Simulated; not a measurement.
# Be chain started as a dimerised line: one chain at several levels of theory, part 3 of 4

How many channels does the Be chain started as a dimerised line carry, and how sure is the answer?

DFT PBE, plane waves, PAW; relaxation of a chain's period (the session's first sound run).

So far, conductance of the lead as this run defines it (G₀): step 3 (the wire at its relaxed period, level PBE, cutoff 420 eV) 0.00147; step 5 (LDA, another cell) 0.0146.

## (8) Relaxing the period

This step: DFT RPBE, plane waves, PAW; relaxation of a chain's period.

The relaxation is repeated under another functional. RPBE strengthens the exchange enhancement and tends to longer, weaker bonds than PBE.

Contents of input.yaml:

```yaml
crystal:
  lattice:
    - [7.5, 0.0, 0.0]
    - [0.0, 7.5, 0.0]
    - [0.0, 0.0, 3.648]
  atoms:
    - { symbol: Be, position: [0.5, 0.5, 0.0], spin: 0.5 }
    - { symbol: Be, position: [0.5, 0.5, 0.45], spin: 0.5 }
magnetization:
  spin_polarized: true
kpoints:
  mp_grid: { grid: [1, 1, 22] }
scf:
  occupations: { method: fermi_dirac, width: 0.05 }
hamiltonian:
  xc: rpbe
relax:
  cell: { fix: [a, b, alpha, beta, gamma] }
  max_steps: 60
```

The run is started by

```bash
$ dft run input.yaml --threads 4 --pin off --max-ram 8192MiB --backend cpu --events-out ev --progress --plain --runs-dir out
```

Numbers of over 12 decimals in the logs are rounded to 6 here.

What it wrote:

```text
[...]
Crystal: 2 atoms, lattice volume = 205.200 Å³
Basis set: ecut = 420 eV, 3997 PW (Γ), exchange–correlation on 108×108×50 points (8 copies of the dense FFT grid, shifted against one another)
Bands: 7, of which v1, the nominal top of the filled ones, is band 2 counted from 1 (1 counted from 0)
Symmetry: 16 space group operations
[...]
0.000000      -0.098063       0.000000
        0.000000       0.000000       0.032675
  P = ⅓ Tr σ = -0.0545 GPa (-0.545 kbar)
--- Relaxed structure (6 steps of the walk, 6 accepted, 1 SCFs on fresh bases) ---
[...]
cell:  # Å, volume = 243.8705 Å³
    - [7.5, 0.0, 0.0]
    - [0.0, 7.5, 0.0]
    - [0.0, 0.0, 4.335475]
  atoms:
    - { symbol: Be, position: [0.5, 0.5, -0.025001] }
    - { symbol: Be, position: [0.5, 0.5, 0.475001] }
[key lines of the parts left out:]
SCF converged after 5 iterations
Magnetization: -0.0000 μB (2.0000 up, 2.0000 down)
Free energy (F): -182.964716 eV
Fermi energy:    -2.313736 eV
```

Elapsed: 6.4 s, on 4 threads of Arm Neoverse V2, shared host; peak memory 0.43 GiB.

The steps of the relaxation:

```
step  energy less that of the first step (eV)  largest force component (eV/Å)  pressure (GPa)  volume (Å³)
   1                                   0.0000                          5.9044            3.39       205.20
   2                                  -0.9224                          1.7918            2.01       215.22
   3                                  -1.2786                          0.5551            1.18       225.11
   4                                  -1.4461                          0.2795            0.43       235.37
   5                                  -1.4858                          0.0018            0.00       242.66
   6                                  -1.4866                          0.0001           -0.06       243.87
  7*                                  -1.4895                          0.0001           -0.05       243.87
```

Relaxation steps marked * repeat the geometry before them on a plane-wave basis chosen anew for their cell, so energy and pressure can jump there.

Forces are held to the 16 operations that the run works with; a distortion that breaks them can't arise in this run.

```
cell as run  before  after   change
      c (Å)   3.648  4.335  +18.8 %
```

The atoms that moved most (Å, along periodic axes as changes of fractional coordinates times the final cell, across vacuum about the mean position):

```
atom     dx     dy      dz  length
 Be1  0.000  0.000  -0.108   0.108
 Be2  0.000  0.000   0.108   0.108
```

Final coordinates:

```xyz
2
Lattice="7.5000 0.0000 0.0000 0.0000 7.5000 0.0000 0.0000 0.0000 4.3355" Properties=species:S:1:pos:R:3
Be    3.7500    3.7500   -0.1084
Be    3.7500    3.7500    2.0594
```

The cell's length comes to 4.335 Å, +0.6 % against the first run, with no moment. The two atoms stand evenly on a line, so the true period is half of it. That is +19 % against the start, more than a small adjustment.

## (9) The wire at its relaxed period, level RPBE, cutoff 420 eV

This step: DFT RPBE, plane waves, PAW; channels and complex bands of a perfect chain.

The channels are counted again under RPBE, at the period that it gave.

Contents of input.yaml:

```yaml
crystal:
  lattice:
    - [7.5, 0.0, 0.0]
    - [0.0, 7.5, 0.0]
    - [0.0, 0.0, 4.3354751741]
  atoms:
    - { symbol: Be, position: [0.5, 0.5, 0.974999051] }
    - { symbol: Be, position: [0.5, 0.5, 0.475000949] }
kpoints:
  mp_grid: { grid: [1, 1, 19] }
  band_path: { path: ["Γ", Z], npoints: 60 }
scf:
  occupations: { method: fermi_dirac, width: 0.05 }
hamiltonian:
  xc: rpbe
output:
  transmission:
    e_range: [-2, 2]
    de: 0.035
    kmesh: [1, 1]
    reduced_basis: true
    leads: [[0, 0]]
  dos: { projected: true, e_range: [-6, 4] }
```

What it wrote:

```text
[...]
Crystal: 2 atoms, lattice volume = 243.870 Å³
Basis set: ecut = 420 eV, 4823 PW (Γ)
Bands: 6, of which v1, the nominal top of the filled ones, is band 2 counted from 1 (1 counted from 0)
Symmetry: 32 space group operations
[...]
k-points: 10 of 19
[...]
--- Band table (eV; the first three rows and the last of 10) ---
[...]
--- Transmission ---
  basis      : 497 plane waves across, 6 finite elements along
  points     : 1, standing for a mesh of 1 x 1
[...]
crystal 0  : Be2, at the sites [0, 0], period 4.3355 Å: whole cells are its period
[...]
filled         : 0.2 meV over the level at which it is neutral
    channels       : 0.000000e0 a spin
[...]
slowest decay  : 0.1388 /Å at (0.0000, 0.0000)
[key lines of the parts left out:]
SCF converged after 6 iterations
Free energy (F): -182.964634 eV
Fermi energy:    -2.313898 eV
```

It took 21 s on 4 threads; peak memory 0.43 GiB; 70 s of CPU time.

At the computed energy nearest the Fermi level there are 0 channels a spin, and the thermal average gives 5.3e-4 G₀; the gap is 0.45 eV.

For the conductance of the lead as this run defines it, step 3 gave 0.00147 G₀; this run, with RPBE and another cell, gives 5.3e-4 G₀ (-64 %).

## (10) The series together

Times are for 4 threads of Arm Neoverse V2, shared host. The series side by side:

```
no.   level  conductance of the lead as this run defines it (G₀)  time  memory (GiB)
  1     PBE                                             0.001466  22 s          0.42
  2     LDA                                              0.01456  19 s           0.4
  3  r2SCAN                                              1.17e-5  34 s          0.83
  4    RPBE                                              5.33e-4  21 s          0.43
```

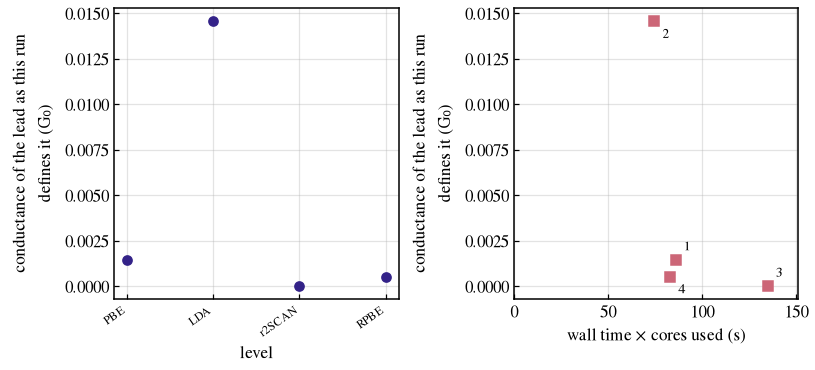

The series as plots; the last panel sets the first result against cost, with the runs numbered as in the table.

## (11) The relaxed wire, cutoff 1800 eV

This step: DFT PBE, plane waves, norm-conserving; relaxation of a chain's period.

The same functional on other atomic datasets tests how far the result hangs on the treatment of the cores. Against the first PBE run of this kind, the cutoff is 1800 eV against 420.

Contents of input.yaml:

```yaml
crystal:
  lattice:
    - [7.5, 0.0, 0.0]
    - [0.0, 7.5, 0.0]
    - [0.0, 0.0, 3.648]
  atoms:
    - { symbol: Be, position: [0.5, 0.5, 0.0], spin: 0.5 }
    - { symbol: Be, position: [0.5, 0.5, 0.45], spin: 0.5 }
magnetization:
  spin_polarized: true
kpoints:
  mp_grid: { grid: [1, 1, 22] }
scf:
  occupations: { method: fermi_dirac, width: 0.05 }
hamiltonian:
  xc: pbe
  pseudopotentials: { kind: nc }
relax:
  cell: { fix: [a, b, alpha, beta, gamma] }
  max_steps: 60
```

What it wrote:

```text
[...]
Crystal: 2 atoms, lattice volume = 205.200 Å³
Basis set: ecut = 1800 eV, 35605 PW (Γ), exchange–correlation on 216×216×108 points (8 copies of the dense FFT grid, shifted against one another)
Bands: 9, of which v1, the nominal top of the filled ones, is band 4 counted from 1 (3 counted from 0)
Symmetry: 16 space group operations
[...]
0.000000      -0.091137       0.000000
        0.000000       0.000000       0.038309
  P = ⅓ Tr σ = -0.0480 GPa (-0.480 kbar)
--- Relaxed structure (7 steps of the walk, 7 accepted, 2 SCFs on fresh bases) ---
[...]
cell:  # Å, volume = 242.5089 Å³
    - [7.5, 0.0, 0.0]
    - [0.0, 7.5, 0.0]
    - [0.0, 0.0, 4.311269]
  atoms:
    - { symbol: Be, position: [0.5, 0.5, -0.025006] }
    - { symbol: Be, position: [0.5, 0.5, 0.475006] }
[key lines of the parts left out:]
SCF converged after 4 iterations
Magnetization: -0.0000 μB (4.0000 up, 4.0000 down)
Free energy (F): -778.035355 eV
Fermi energy:    -2.329913 eV
```

It took 63 s on 4 threads; peak memory 1.4 GiB; 4 min of CPU time.

The cell's length comes to 4.311 Å, +0.1 % against the first run, with no moment. The two atoms stand evenly on a line, so the true period is half of it. That is +18 % against the start, more than a small adjustment.

## (12) Relaxation of atoms and period

This step: DFT PBE, plane waves, PAW; relaxation of a chain's period.

No moment formed, so a run without spin should agree; this checks it and saves time.

input.yaml, the sections that differ from step 11:

```yaml
crystal:
  lattice:
    - [7.5, 0.0, 0.0]
    - [0.0, 7.5, 0.0]
    - [0.0, 0.0, 3.648]
  atoms:
    - { symbol: Be, position: [0.5, 0.5, 0.0] }
    - { symbol: Be, position: [0.5, 0.5, 0.45] }
hamiltonian:
  xc: pbe
# kpoints, scf, relax: as in step 11
# magnetization: removed
```

What it wrote:

```text
[...]
Crystal: 2 atoms, lattice volume = 205.200 Å³
Basis set: ecut = 420 eV, 3997 PW (Γ), exchange–correlation on 108×108×50 points (8 copies of the dense FFT grid, shifted against one another)
Bands: 6, of which v1, the nominal top of the filled ones, is band 2 counted from 1 (1 counted from 0)
Symmetry: 16 space group operations
[...]
k-points: 12 of 22
[...]
-0.090943       0.000000       0.000000
        0.000000      -0.090943       0.000000
        0.000000       0.000000       0.003038
  P = ⅓ Tr σ = -0.0596 GPa (-0.596 kbar)
--- Relaxed structure (6 steps of the walk, 6 accepted, 2 SCFs on fresh bases) ---
[...]
cell:  # Å, volume = 242.5077 Å³
    - [7.5, 0.0, 0.0]
    - [0.0, 7.5, 0.0]
    - [0.0, 0.0, 4.311248]
  atoms:
    - { symbol: Be, position: [0.5, 0.5, -0.025001] }
    - { symbol: Be, position: [0.5, 0.5, 0.475001] }
[key lines of the parts left out:]
SCF converged after 4 iterations
Free energy (F): -180.769979 eV
Fermi energy:    -2.366442 eV
```

Wall time 2.6 s (4 threads); peak memory 0.39 GiB.

The cell's length comes to 4.311 Å, +0.1 % against the first run, with spin left out. The two atoms stand evenly on a line, so the true period is half of it. That is +18 % against the start, more than a small adjustment.

## (13) The series together

Times are for 4 threads of Arm Neoverse V2, shared host. The series side by side:

```csv
no.,level,cell length along the wire (Å),time,memory (GiB)
1,PBE,4.309,6.9 s,0.42
2,LDA,4.274,5.2 s,0.38
3,r2SCAN,4.325,31 s,0.91
4,RPBE,4.335,6.4 s,0.43
5,"PBE, NC files",4.311,63 s,1.4
6,"PBE, no spin",4.311,2.6 s,0.39
```

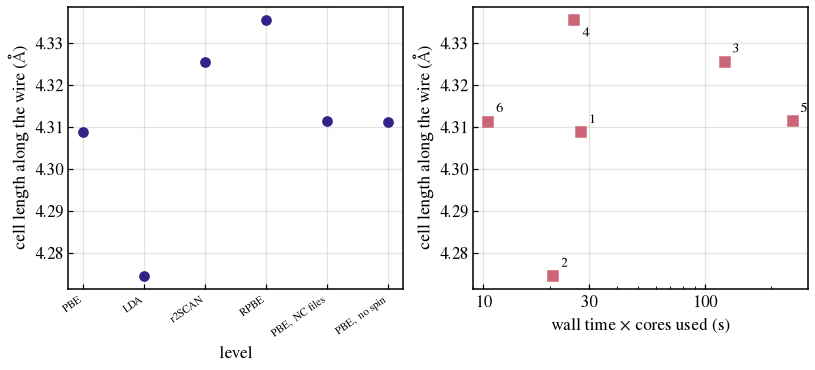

The series as plots; the last panel sets the first result against cost, with the runs numbered as in the table.

## (14) Two-component spinors

This step: DFT PBE, plane waves, fully relativistic PAW; channels of a perfect chain with spin-orbit coupling.

Spin-orbit coupling mixes the spins and splits bands that cross or touch without it, so it can open or close channels. Fully relativistic datasets take the place of the scalar ones. The window is narrow, since spinor matrices are twice as large.

Contents of input.yaml:

```yaml
crystal:
  lattice:
    - [7.5, 0.0, 0.0]
    - [0.0, 7.5, 0.0]
    - [0.0, 0.0, 4.3086495418]
  atoms:
    - { symbol: Be, position: [0.5, 0.5, 0.974998904] }
    - { symbol: Be, position: [0.5, 0.5, 0.475001096] }
kpoints:
  mp_grid: { grid: [1, 1, 19] }
  band_path: { path: ["Γ", Z], npoints: 60 }
scf:
  occupations: { method: fermi_dirac, width: 0.05 }
hamiltonian:
  xc: pbe
  pseudopotentials: { kind: paw_fr }
output:
  transmission:
    e_range: [-0.42, 0.42]
    de: 0.035
    kmesh: [1, 1]
    reduced_basis: false
    leads: [[0, 0]]
magnetization:
  noncollinear: true
  spin_orbit: true
```

What it wrote:

```text
[...]
non-collinear run that drives no moment, with spin-orbit: no starting moment large enough to seed its density (crystal.atoms[].spin), no starting occupations that ask for one, no magnetisation constraint and no magnetic field, so the semilocal B_xc is pinned to zero
Crystal: 2 atoms, lattice volume = 242.362 Å³
Basis set: ecut = 420 eV, 4695 PW (Γ)
Bands: 12, of which v1, the nominal top of the filled ones, is band 4 counted from 1 (3 counted from 0)
Symmetry: 32 space group operations + 32 with time reversal
[...]
k-points: 10 of 19
Projection manifold: j_resolved (fully-relativistic pseudo-atomic orbitals)
[...]
SCF iter   1: F=—  HF=-181.376985 eV  |F-HF|=—  |Δ(HF+E_count)|=         —  Δρ=2.41e-2  dr2=2.07e0  dr2_m=0.00e0 (ungated)  ethr=3.10e-3  |M|=0.00e0 ∫|m|=0.00e0 μB  |m|>n=0.0e0 m-floor=0.0e0 τ_xc=0.0e0  β_m=0.30  ⟨swp⟩=7.9  Hψ=478  notcnv=0
[...]
SCF iter   8: F=-180.770096 eV  HF=-180.770096 eV  |F-HF|=8.65e-11  |Δ(HF+E_count)|=   8.70e-9  Δρ=2.10e-7  dr2=1.06e-10  dr2_m=0.00e0 (ungated)  ethr=8.52e-10  |M|=0.00e0 ∫|m|=0.00e0 μB  |m|>n=0.0e0 m-floor=0.0e0 τ_xc=0.0e0  ⟨swp⟩=1.0  Hψ=163  notcnv=0
SCF 1 converged in 8 iterations: F = -180.770096 eV  dr2 = 1.06e-10
[...]
transmission: 6 of 6 steps passed
Second SCF, for the conductance: iteration 1, dr2 3.345e-5 eV
Second SCF, for the conductance: iteration 2, dr2 1.130e-5 eV
Second SCF, for the conductance: iteration 3, dr2 5.787e-8 eV
transmission: 6 of 6 steps passed
SCF converged after 8 iterations
Magnetization: |M| = 0.0000 μB,  M = (+0.0000, +0.0000, +0.0000) μB
Absolute magnetization: 0.0000 μB (∫|m|)
  site 0: m = (+0.0000, +0.0000, +0.0000) μB, |m| = 0.0000 μB  (R = 0.89 Å)
  site 1: m = (+0.0000, +0.0000, +0.0000) μB, |m| = 0.0000 μB  (R = 0.89 Å)
Free energy (F): -180.770096 eV
[...]
Internal energy: -180.766850 eV  (E = F + TS)
E sigma→0 (E₀):  -180.768473 eV
Entropy (-TS):   -0.003246 eV (-1.623 meV/atom)
Fermi energy:    -2.366470 eV
[...]
--- Band table (eV; the first three rows and the last of 10) ---
  k-point 0: bands = [-6.3544, -6.3544, -2.5350, -2.5350, -2.1391, -2.1391, -2.1386, -2.1386, ... 4 higher]
  k-point 1: bands = [-6.3385, -6.3385, -2.5911, -2.5911, -2.1174, -2.1174, -2.1169, -2.1169, ... 4 higher]
  k-point 2: bands = [-6.2907, -6.2907, -2.7490, -2.7490, -2.0522, -2.0522, -2.0517, -2.0517, ... 4 higher]
  k-point 9: bands = [-5.1102, -5.1102, -4.8345, -4.8345, -0.3897, -0.3897, -0.3891, -0.3891, ... 4 higher]
--- Transmission ---
  basis      : 497 plane waves across, 6 finite elements along
  points     : 1, standing for a mesh of 1 x 1
[...]
crystal 0  : Be2, at the sites [0, 0], period 4.3086 Å: whole cells are its period
[...]
filled         : 0.1 meV over the level at which it is neutral
    channels       : 0.000000e0 of both spins
[...]
slowest decay  : 0.1331 /Å at (0.0000, 0.0000)
```

Wall time 17 min (4 threads); peak memory 5.9 GiB; 62 min of CPU time.

This step gave:

| Property | Result |
| --- | --- |
| energy at zero smearing | -180.7685 eV |
| conductance of the lead as this run defines it | 0.001467 G₀ |
| slowest decay in the lead at the energy nearest the Fermi level | 0.1331 Å⁻¹ |
| channels at the energy nearest the Fermi level, both spins | 0 |
| band gap | 0.3959 eV |

Open channels of the lead, both spins against energy, zero at the Fermi level:

```csv
energy (eV),"open channels of the lead, both spins"
-0.420,2
-0.350,2
-0.280,2
-0.210,2
-0.175,0
-0.105,0
-0.035,0
0.000,0
0.035,0
0.105,0
0.175,0
0.210,0
0.280,4
0.350,4
0.420,4
```

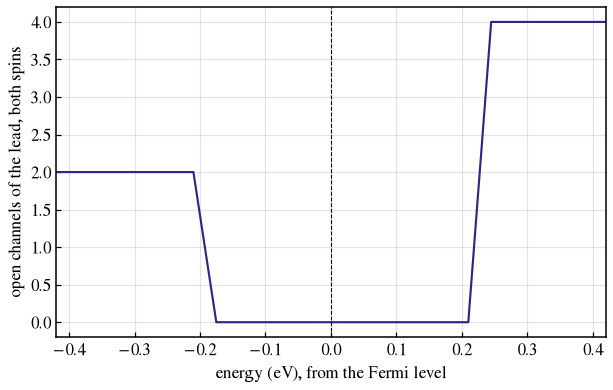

Open channels of the lead, both spins, plotted against energy.

The slowest values at each energy, most degenerate partners merged, listed up to 1.5 1/Å. Table of Im kz of the slowest decaying states by energy, zero at the Fermi level:

```csv
energy (eV),decay 1 (Å⁻¹),decay 2 (Å⁻¹),decay 3 (Å⁻¹),decay 4 (Å⁻¹)
-0.420,0.413,0.413,0.911,1.07
-0.315,0.377,0.377,0.895,1.06
-0.210,0.337,0.338,0.878,1.04
-0.105,0.0877,0.292,0.293,0.862
0.000,0.133,0.239,0.239,0.845
0.105,0.165,0.169,0.170,0.827
0.210,0.0161,0.0199,0.189,0.809
0.315,0.210,0.791,0.975,1.18
0.420,0.227,0.773,0.960,1.17
```

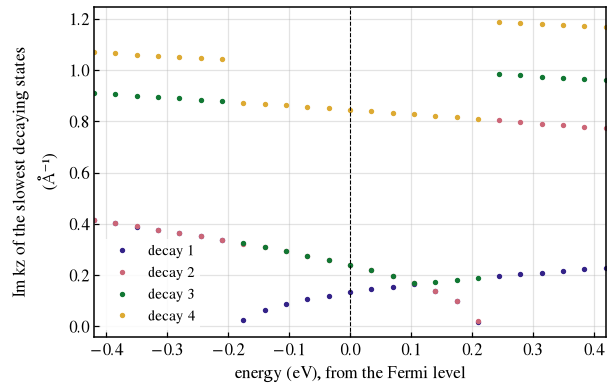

Im kz of the slowest decaying states, plotted against energy.

Electronic bands along the path, in eV, zero at the Fermi level; v1 is the highest filled band, c1 the lowest empty one:

```
point     v4     v3     v2     v1    c1    c2    c3    c4
    Γ  -3.99  -3.99  -0.17  -0.17  0.23  0.23  0.23  0.23
    Z  -2.61  -2.61  -2.61  -2.61  2.17  2.17  2.17  2.17
```

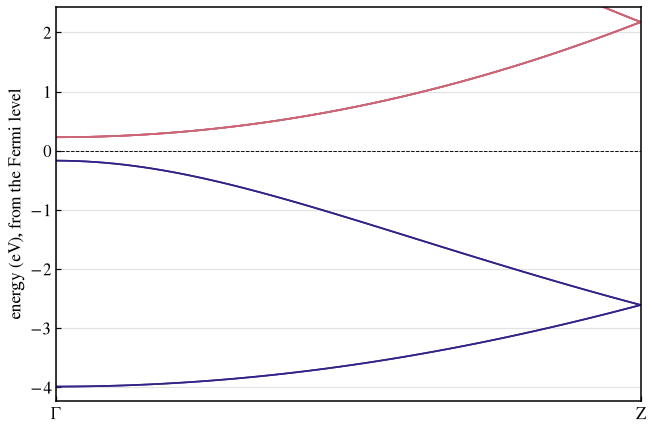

Electronic bands along the path; lines of filled and empty bands in two colours.

At the computed energy nearest the Fermi level there are 0 spinor channels, and the thermal average gives 0.00147 G₀; the gap is 0.40 eV.

## (15) The same system on other settings: hamiltonian.xc = "lda"

This step: DFT LDA, plane waves, PAW; channels and complex bands of a perfect chain; changed: hamiltonian.xc = "lda".

The atoms of the run on the perfect lead (PBE) are kept and the input is varied, to see whether the result depends on it. The ELF is not written this time.

input.yaml, the sections that differ from step 14:

```yaml
hamiltonian:
  xc: lda
output:
  transmission:
    e_range: [-2, 2]
    de: 0.035
    kmesh: [1, 1]
    reduced_basis: true
    leads: [[0, 0]]
  dos: { projected: true, e_range: [-6, 4] }
  write_potential: true
  write_density: true
  volumetric_format: npy
# crystal, kpoints, scf: as in step 14
# magnetization: removed
```

What it wrote:

```text
[...]
Crystal: 2 atoms, lattice volume = 242.362 Å³
Basis set: ecut = 420 eV, 4695 PW (Γ)
Bands: 6, of which v1, the nominal top of the filled ones, is band 2 counted from 1 (1 counted from 0)
Symmetry: 32 space group operations
[...]
k-points: 10 of 19
[...]
SCF iter   1: F=—  HF=-171.057575 eV  |F-HF|=—  |Δ(HF+E_count)|=         —  Δρ=4.24e-3  dr2=6.96e-2  ethr=1.77e-3  ⟨swp⟩=6.4  Hψ=613  notcnv=0
[...]
SCF iter   6: F=-171.042934 eV  HF=-171.042934 eV  |F-HF|=4.11e-11  |Δ(HF+E_count)|=   1.02e-8  Δρ=2.14e-7  dr2=1.58e-10  ethr=8.60e-11  ⟨swp⟩=1.9  Hψ=232  notcnv=0
SCF 1 converged in 6 iterations: F = -171.042934 eV  dr2 = 1.58e-10
[...]
transmission: 6 of 36 steps passed
transmission: 12 of 36 steps passed
[...]
transmission: 36 of 36 steps passed
Second SCF, for the conductance: iteration 1, dr2 1.726e-4 eV
Second SCF, for the conductance: iteration 2, dr2 1.369e-5 eV
Second SCF, for the conductance: iteration 3, dr2 1.638e-7 eV
Second SCF, for the conductance: iteration 4, dr2 4.436e-10 eV
transmission: 6 of 36 steps passed
transmission: 12 of 36 steps passed
[...]
transmission: 36 of 36 steps passed
SCF converged after 6 iterations
Free energy (F): -171.042934 eV
[...]
Internal energy: -171.036536 eV  (E = F + TS)
E sigma→0 (E₀):  -171.039735 eV
Entropy (-TS):   -0.006398 eV (-3.199 meV/atom)
Fermi energy:    -2.518595 eV
[...]
--- Band table (eV; the first three rows and the last of 10) ---
[...]
--- Transmission ---
  basis      : 497 plane waves across, 6 finite elements along
  points     : 1, standing for a mesh of 1 x 1
[...]
crystal 0  : Be2, at the sites [0, 0], period 4.3086 Å: whole cells are its period
[...]
filled         : 0.1 meV over the level at which it is neutral
    channels       : 0.000000e0 a spin
[...]
slowest decay  : 0.1144 /Å at (0.0000, 0.0000)
```

Wall time 17 s (4 threads); peak memory 0.42 GiB; 58 s of CPU time.

Numbers from this step:

| Quantity | Value |
| --- | --- |
| energy at zero smearing | -171.0397 eV |
| conductance of the lead as this run defines it | 0.008655 G₀ |
| slowest decay in the lead at the energy nearest the Fermi level | 0.1144 Å⁻¹ |
| band gap | 0.3099 eV |

[end of part 3 of 4]

[Logs are printed without paths, hosts, clocks, repeated set-up lines and the standing remarks that a program may print on its own settings, such as how far it seeks lower states.]

[Hosts, paths, dates, database ids (printed as entryN), source tags and the programs' standing remarks are cut or masked in the printed files.]
